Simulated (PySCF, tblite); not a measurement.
# C₃H₁₁GeN: geometry, infrared bands and NMR shifts

Aim: predict the infrared bands and NMR shifts of C₃H₁₁GeN (`C[CH2][Ge@H]([CH3])[NH2]`).

The runs use tblite 0.8.0 and PySCF 2.14.0, with density-fitted response routines of our own; the level of theory stands in each step. All values are computed, except where a source is named. Atoms count from 0, in the outputs and in this text.

## (1) Starting geometry

16 atoms, charge 0, multiplicity 1; geometry from: force field or distance geometry start.

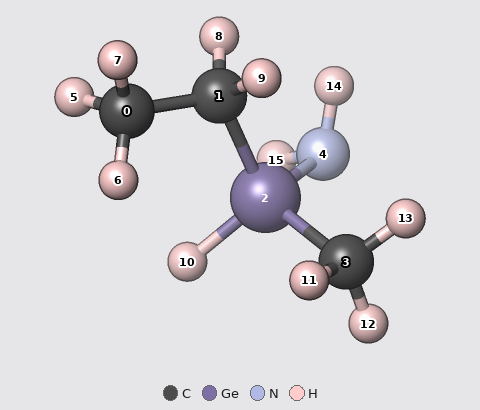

The starting geometry (carbon dark grey, germanium purple, nitrogen light blue, hydrogen pink), atoms numbered; sticks join atoms by distance.

## (2) Optimising the geometry with GFN2-xTB

Job settings and geometry (Å):

```
{"job": {"kind": "relax", "xc": "GFN2-xTB", "basis": "xTB"}, "charge": 0, "multiplicity": 1}
C     -2.054600    -0.682600    -0.162800
C     -0.954700    -0.049100     0.645900
Ge     0.606200     0.374200    -0.413800
C      1.939200    -0.976400    -0.125800
N      1.207200     2.055700     0.133200
H     -2.692200     0.074300    -0.673600
H     -1.655100    -1.390600    -0.916800
H     -2.721000    -1.186700     0.579200
H     -1.334500     0.870900     1.131100
H     -0.727400    -0.779400     1.472700
H      0.241300     0.392100    -1.937900
H      1.484900    -1.953500    -0.385200
H      2.801300    -0.803700    -0.792600
H      2.277100    -0.939400     0.947300
H      0.761200     2.263300     1.053100
H      0.813500     2.739800    -0.565300
```

Launch:

```bash
$ OMP_NUM_THREADS=1 python probes_run.py task.json out
```

One launch serves the whole session: the jobs run in the order shown.

Standard output:

```text
step      E/eV     max force
  0    -458.35417    1.425
  1    -458.52434    0.633
  2    -458.58095    0.625
  3    -458.61525    0.614
  4    -458.65777    0.450
  5    -458.67754    0.305
  6    -458.69157    0.308
  7    -458.70154    0.286
  8    -458.71016    0.247
  9    -458.71545    0.155
 10    -458.71912    0.146
 11    -458.72269    0.174
 12    -458.72736    0.226
 13    -458.73284    0.263
 14    -458.73848    0.202
 15    -458.74453    0.254
 16    -458.75182    0.351
 17    -458.75941    0.294
 18    -458.76514    0.188
 19    -458.76845    0.155
 20    -458.77076    0.173
 21    -458.77336    0.189
 22    -458.77581    0.152
 23    -458.77745    0.101
 24    -458.77859    0.089
 25    -458.77983    0.134
 26    -458.78121    0.118
 27    -458.78251    0.095
 28    -458.78365    0.102
 29    -458.78490    0.133
 30    -458.78678    0.182
 31    -458.78988    0.179
 32    -458.79349    0.156
 33    -458.79624    0.142
 34    -458.79796    0.108
 35    -458.80018    0.122
 36    -458.80178    0.117
 37    -458.80349    0.127
 38    -458.80468    0.123
 39    -458.80656    0.117
 40    -458.80881    0.137
 41    -458.81169    0.115
 42    -458.81262    0.237
 43    -458.81572    0.243
 44    -458.81732    0.134
 45    -458.82026    0.208
 46    -458.82125    0.209
 47    -458.82248    0.098
 48    -458.82385    0.123
 49    -458.82530    0.159
 50    -458.82715    0.130
 51    -458.82823    0.089
 52    -458.82899    0.081
 53    -458.82963    0.091
 54    -458.83018    0.072
 55    -458.83074    0.084
 56    -458.83137    0.040
 57    -458.83164    0.032
 58    -458.83183    0.030
 59    -458.83195    0.030
 60    -458.83208    0.026
 61    -458.83223    0.024
 62    -458.83238    0.027
 63    -458.83249    0.027
 64    -458.83259    0.024
 65    -458.83266    0.017
 66    -458.83272    0.017
 67    -458.83277    0.018
 68    -458.83282    0.020
 69    -458.83290    0.019
 70    -458.83301    0.017
 71    -458.83315    0.022
 72    -458.83329    0.024
 73    -458.83339    0.023
 74    -458.83347    0.020
 75    -458.83355    0.022
 76    -458.83364    0.024
 77    -458.83374    0.023
 78    -458.83383    0.022
 79    -458.83393    0.033
 80    -458.83405    0.029
 81    -458.83417    0.064
 82    -458.83427    0.024
 83    -458.83434    0.018
 84    -458.83437    0.015
 85    -458.83441    0.017
 86    -458.83451    0.025
 87    -458.83464    0.033
 88    -458.83477    0.032
 89    -458.83486    0.028
 90    -458.83494    0.026
 91    -458.83505    0.028
 92    -458.83521    0.030
 93    -458.83540    0.029
 94    -458.83556    0.031
 95    -458.83571    0.040
 96    -458.83588    0.045
 97    -458.83606    0.038
 98    -458.83621    0.026
 99    -458.83635    0.030
100    -458.83654    0.045
101    -458.83687    0.069
102    -458.83746    0.098
103    -458.83818    0.106
104    -458.83816    0.099
105    -458.83891    0.046
106    -458.83909    0.048
107    -458.83962    0.040
108    -458.84016    0.049
109    -458.84098    0.065
110    -458.84159    0.069
111    -458.84217    0.060
112    -458.84269    0.045
113    -458.84342    0.055
114    -458.84419    0.055
115    -458.84456    0.070
116    -458.84473    0.075
117    -458.84529    0.053
118    -458.84557    0.038
119    -458.84589    0.040
120    -458.84615    0.034
121    -458.84637    0.042
122    -458.84656    0.027
123    -458.84673    0.039
124    -458.84684    0.053
125    -458.84701    0.050
126    -458.84716    0.030
127    -458.84750    0.037
128    -458.84769    0.039
129    -458.84812    0.036
130    -458.84840    0.046
131    -458.84860    0.052
132    -458.84891    0.041
133    -458.84918    0.039
134    -458.84982    0.046
135    -458.85010    0.047
136    -458.85041    0.061
137    -458.85077    0.065
138    -458.85116    0.071
139    -458.85164    0.056
140    -458.85215    0.041
141    -458.85247    0.040
142    -458.85277    0.041
143    -458.85298    0.059
144    -458.85311    0.028
145    -458.85319    0.016
146    -458.85323    0.018
147    -458.85327    0.019
148    -458.85334    0.021
149    -458.85339    0.016
150    -458.85344    0.016
151    -458.85346    0.013
152    -458.85348    0.009
```

Along the way: (not every step is listed)

| step | energy from step 0 (eV) | largest force (eV/Å) |
| --- | --- | --- |
| 0 | 0.0000 | 1.4246 |
| 1 | -0.1702 | 0.6334 |
| 2 | -0.2268 | 0.6245 |
| 3 | -0.2611 | 0.6144 |
| 4 | -0.3036 | 0.4496 |
| 5 | -0.3234 | 0.3046 |
| 6 | -0.3374 | 0.3081 |
| 7 | -0.3474 | 0.2864 |
| 8 | -0.3560 | 0.2474 |
| 21 | -0.4192 | 0.1891 |
| 34 | -0.4438 | 0.1085 |
| 47 | -0.4683 | 0.0977 |
| 60 | -0.4779 | 0.0259 |
| 73 | -0.4792 | 0.0234 |
| 86 | -0.4803 | 0.0251 |
| 99 | -0.4822 | 0.0303 |
| 112 | -0.4885 | 0.0455 |
| 125 | -0.4928 | 0.0498 |
| 138 | -0.4970 | 0.0713 |
| 147 | -0.4991 | 0.0187 |
| 148 | -0.4992 | 0.0206 |
| 149 | -0.4992 | 0.0161 |
| 150 | -0.4993 | 0.0157 |
| 151 | -0.4993 | 0.0131 |
| 152 | -0.4993 | 0.0086 |

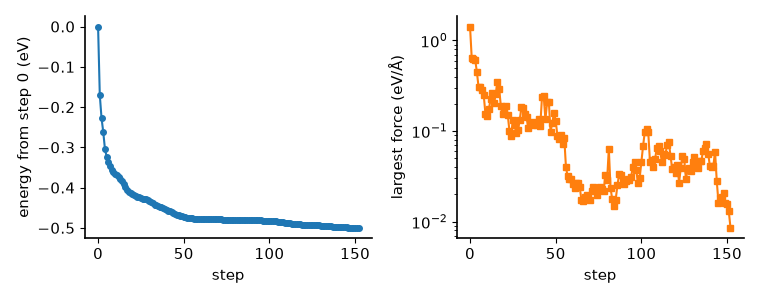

Energy and force, step by step.

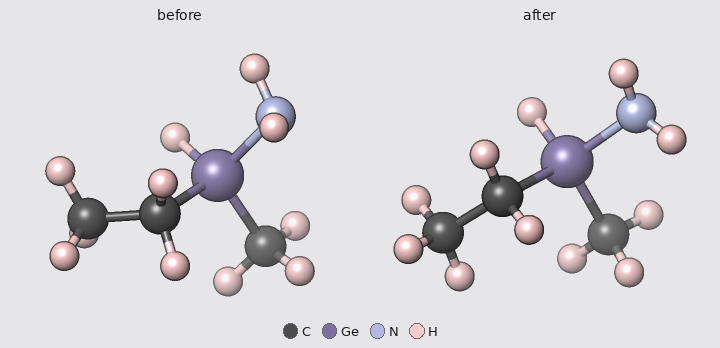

Before and after, at one scale.

Close pairs (by a distance rule), those that changed most:

| bond | before (Å) | after (Å) | change (Å) |
| --- | --- | --- | --- |
| C1–Ge2 | 1.934 | 2.005 | +0.072 |
| Ge2–C3 | 1.919 | 1.973 | +0.054 |
| Ge2–H10 | 1.567 | 1.515 | -0.053 |
| N4–H15 | 1.054 | 1.010 | -0.044 |
| Ge2–N4 | 1.868 | 1.827 | -0.040 |
| C3–H13 | 1.126 | 1.087 | -0.038 |
| C1–H9 | 1.126 | 1.092 | -0.034 |
| N4–H14 | 1.043 | 1.011 | -0.033 |

The end geometry stands in the next job.

## (3) Harmonic vibrations with GFN2-xTB

Job settings and geometry (Å):

```
{"job": {"kind": "ir", "xc": "GFN2-xTB", "basis": "xTB"}, "charge": 0, "multiplicity": 1}
C     -1.980790    -1.018455    -0.010660
C     -1.216264     0.171186     0.550279
Ge     0.482205     0.558107    -0.442963
C      1.771104    -0.931364    -0.321151
N      1.370462     2.044957     0.139048
H     -2.220484    -0.857385    -1.059652
H     -1.386119    -1.925943     0.065399
H     -2.911517    -1.172806     0.533979
H     -1.852716     1.058100     0.525720
H     -0.973368    -0.011883     1.599359
H      0.158568     0.885677    -1.886050
H      1.422469    -1.800380    -0.870880
H      2.730285    -0.629768    -0.730200
H      1.919479    -1.224498     0.715246
H      1.835927     1.956978     1.031676
H      0.843158     2.906422     0.149440
```

Standard output:

```text
mode    cm-1     km/mol
  1      41.1      0.46
  2     106.6      0.34
  3     116.8      2.24
  4     145.6      9.62
  5     172.0      8.05
  6     184.0     20.25
  7     231.6      3.86
  8     259.2      8.58
  9     514.9     27.61
 10     549.8    245.77
 11     583.9     43.77
 12     585.7     49.35
 13     624.6     65.86
 14     662.9     58.18
 15     738.3    110.08
 16     773.4    155.57
 17     804.4    105.92
 18     811.0     82.33
 19     965.9     15.86
 20    1007.4      6.53
 21    1072.0      9.92
 22    1237.4      4.73
 23    1259.7      4.03
 24    1324.2      4.81
 25    1413.6      0.25
 26    1462.9      1.36
 27    1466.8      0.11
 28    1470.3      0.07
 29    1503.8      2.06
 30    1506.3      4.09
 31    1507.1     23.74
 32    1905.9    471.14
 33    2944.0     55.33
 34    2959.3     39.95
 35    3005.1     66.69
 36    3011.0     26.28
 37    3021.5     55.99
 38    3027.8      3.91
 39    3030.5     41.28
 40    3033.7     29.82
 41    3423.5      1.57
 42    3449.4      5.04
```

The strongest bands and the atoms that carry them (share of the mass-weighted mode):

| cm⁻¹ | km/mol | atoms |
| --- | --- | --- |
| 550 | 245.8 | N4 32 %, C1 15 %, H14 15 %, H15 12 % |
| 625 | 65.9 | H10 42 %, H14 22 % |
| 738 | 110.1 | H10 28 %, H8 20 %, H9 19 %, C1 14 % |
| 773 | 155.6 | H12 29 %, H11 24 %, H10 13 %, C3 13 % |
| 804 | 105.9 | H13 31 %, H10 21 %, H12 17 %, C3 14 % |
| 811 | 82.3 | H15 25 %, H14 25 %, H11 14 % |
| 1906 | 471.1 | H10 98 % |
| 3005 | 66.7 | H7 88 % |

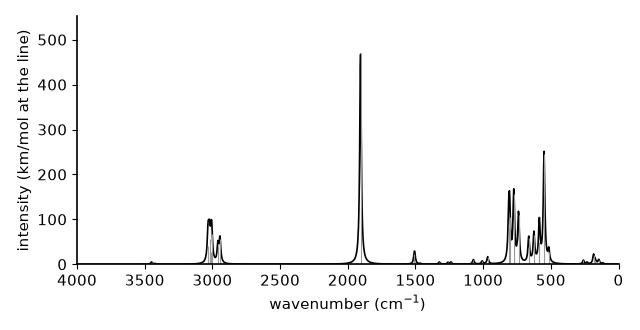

The infrared spectrum from these modes, unscaled. Lines are broadened to a width of 14 cm⁻¹ (Lorentzian).

## (4) Nuclear shieldings: PBE0/pcSseg-1

The job, as its differences from that of step 3:

```diff
@@ -1,2 +1,2 @@
-{"job": {"kind": "ir", "xc": "GFN2-xTB", "basis": "xTB"}, "charge": 0, "multiplicity": 1}
+{"job": {"kind": "nmr", "xc": "PBE0", "basis": "pcSseg-1"}, "charge": 0, "multiplicity": 1}
 C     -1.980790    -1.018455    -0.010660
```

With the program's defaults for keys left out, this is: GIAO PBE0/pcSseg-1 NMR shielding, non-relativistic, gas phase.

Standard output:

```text
coarse grid: 55272 points
cycle   1  E = -2251.8828296201  dE = -5.281e-01  |g| = 1.001e+00  |ddm| = 3.446e+00
cycle   2  E = -2251.8218084053  dE =  6.102e-02  |g| = 1.107e+00  |ddm| = 1.203e+00
cycle   3  E = -2251.9925992000  dE = -1.708e-01  |g| = 1.064e-01  |ddm| = 7.644e-01
cycle   4  E = -2251.9943679244  dE = -1.769e-03  |g| = 5.066e-02  |ddm| = 1.106e-01
cycle   5  E = -2251.9948964013  dE = -5.285e-04  |g| = 6.495e-03  |ddm| = 4.369e-02
cycle   6  E = -2251.9949071117  dE = -1.071e-05  |g| = 1.279e-03  |ddm| = 8.080e-03
cycle   7  E = -2251.9949074831  dE = -3.714e-07  |g| = 4.905e-04  |ddm| = 1.551e-03
final grid: 116752 points
cycle   8  E = -2251.9948880662  dE = -1.509e-08  |g| = 5.862e-04  |ddm| = 1.810e-03
cycle   9  E = -2251.9948880024  dE =  6.381e-08  |g| = 7.697e-04  |ddm| = 1.146e-03
cycle  10  E = -2251.9948881544  dE = -1.521e-07  |g| = 2.932e-05  |ddm| = 6.587e-04
cycle  11  E = -2251.9948881546  dE = -1.987e-10  |g| = 8.927e-06  |ddm| = 3.311e-05
converged SCF energy = -2251.9948881546

GIAO shielding tensors (ppm)
atom      isotropic    diamagn.    paramagn.     s11        s22        s33       span
  0 C      176.433     247.056     -70.623    169.412    171.847    188.042     18.631
  1 C      168.398     252.552     -84.154    157.049    166.666    181.480     24.432
  2 Ge    1327.405    2756.515   -1429.110   1224.867   1349.764   1407.585    182.717
  3 C      191.487     251.718     -60.231    187.172    190.356    196.934      9.762
  4 N      258.296     319.098     -60.802    227.698    260.358    286.832     59.134
  5 H       30.721      30.326       0.395     25.947     29.247     36.967     11.020
  6 H       30.824      31.101      -0.277     25.396     30.522     36.553     11.157
  7 H       30.300      28.374       1.926     24.976     27.406     38.520     13.544
  8 H       30.776      32.267      -1.492     25.593     29.853     36.881     11.289
  9 H       30.883      33.018      -2.135     26.494     29.828     36.326      9.832
 10 H       27.057      30.250      -3.193     20.543     22.353     38.274     17.731
 11 H       31.357      30.921       0.436     25.967     28.778     39.327     13.360
 12 H       31.305      29.263       2.042     25.980     28.266     39.668     13.688
 13 H       31.578      31.421       0.156     26.870     28.842     39.021     12.151
 14 H       32.084      32.465      -0.381     24.063     28.455     43.735     19.672
 15 H       32.015      31.878       0.136     23.580     27.504     44.961     21.381
```

Wall time 20 s (1 thread of Arm Neoverse V1, shared host); peak memory 0.75 GiB.

The references, computed at this level on geometries of the same kind, shield at (ppm): ¹H TMS 31.72, ¹³C TMS 186.9, ¹⁵N NH3 267.7, ⁷³Ge GeMe4 1331. Their shielding less the atom's gives the shift. The references are single molecules in the gas phase, so shifts against H2O, NH3, PH3, H3PO4 or CFCl3 are not on the usual liquid scales and can be off by tens of ppm. Atoms listed in one row are averaged.

| atoms | environment | σ (ppm) | δ (ppm) |
| --- | --- | --- | --- |
| C1 | sp3 CH2 bonded to Ge | 168.4 | 18.5 |
| C0 | methyl carbon | 176.4 | 10.5 |
| C3 | methyl carbon bonded to Ge | 191.5 | -4.6 |
| H10 | hydrogen on a germanium bonded to 2 C, N | 27.06 | 4.66 |
| H5, H6, H7 | hydrogen on a methyl carbon | 30.61 | 1.10 |
| H8 | hydrogen on an sp3 CH2 bonded to Ge | 30.78 | 0.94 |
| H9 | hydrogen on an sp3 CH2 bonded to Ge | 30.88 | 0.83 |
| H11, H12, H13 | hydrogen on a methyl carbon bonded to Ge | 31.41 | 0.30 |
| H14, H15 | hydrogen on a nitrogen bonded to Ge | 32.05 | -0.33 |
| Ge2 | germanium bonded to 2 C, N, H | 1327 | 4 |
| N4 | nitrogen bonded to Ge, 2 H | 258.3 | 9.4 |

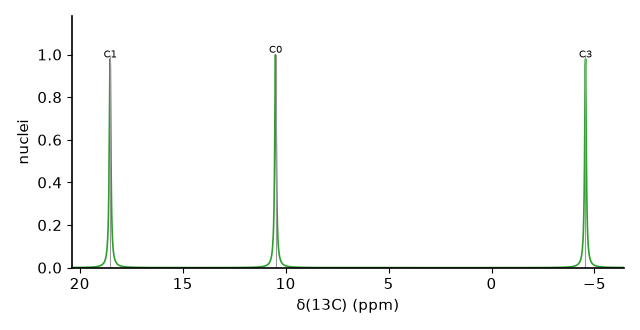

¹³C lines at the computed shifts, without couplings. Lines are broadened to a width of 0.09 ppm (Lorentzian).

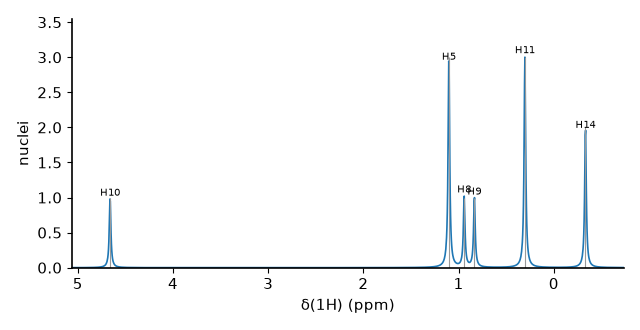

¹H lines at the computed shifts, without couplings. Lines are broadened to a width of 0.02 ppm (Lorentzian).

The run also stored atomic charges by several schemes (e):

| atoms | Mulliken | IAO | Hirshfeld | ESP fit |
| --- | --- | --- | --- | --- |
| C0 | -0.27 | -0.41 | -0.12 | -0.05 |
| C1 | -0.54 | -0.52 | -0.16 | -0.21 |
| Ge2 | 0.71 | 0.90 | 0.42 | 0.77 |
| C3 | -0.56 | -0.69 | -0.21 | -0.60 |
| N4 | -0.67 | -0.81 | -0.34 | -1.01 |

Mulliken charges:

C0 -0.27; C1 -0.54; Ge2 0.71; C3 -0.56; N4 -0.67; H5 0.11; H6 0.11; H7 0.12; H8 0.13; H9 0.13; H10 -0.03; H11 0.13; H12 0.14; H13 0.13; H14 0.17; H15 0.18

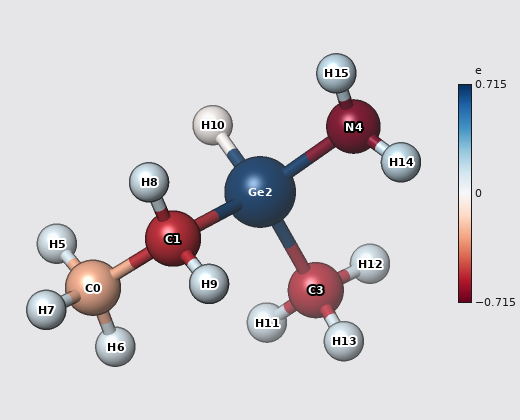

Mulliken charges, as colours on the atoms.

Mayer bond orders: C0–C1 1.03, C1–Ge2 0.90, Ge2–C3 1.00, Ge2–N4 0.95.

## (5) Results

```
                                                              quantity                                    value
                             strongest single infrared mode (GFN2-xTB)                    1906 cm⁻¹, 471 km/mol
                                          zero-point energy (GFN2-xTB)                            82.8 kcal/mol
                                ¹³C shifts against TMS (PBE0/pcSseg-1)                     18.5, 10.5, -4.6 ppm
¹H shifts against TMS (PBE0/pcSseg-1, means over atoms taken as alike)  4.66, 1.10, 0.94, 0.83, 0.30, -0.33 ppm
                             ⁷³Ge shifts against GeMe4 (PBE0/pcSseg-1)                                    4 ppm
                                ¹⁵N shifts against NH3 (PBE0/pcSseg-1)                                  9.4 ppm
```

What this shows: Over 152 steps the energy fell by 0.499 eV; of the close pairs, C1–Ge2 changed most, 1.934 to 2.005 Å. No mode is imaginary among the 42: a minimum at this level. The strongest single mode, at 1906 cm⁻¹, moves mainly H10. GFN2-xTB is a fitted tight-binding method: band positions and strengths are rough. Its intensities can rank the bands wrongly. At PBE0/pcSseg-1: Shielding is most anisotropic at Ge2 (span 183 ppm, paramagnetic term -1429 ppm). Spin-orbit coupling is left out, which matters for shieldings and couplings at and beside the heavy atoms.
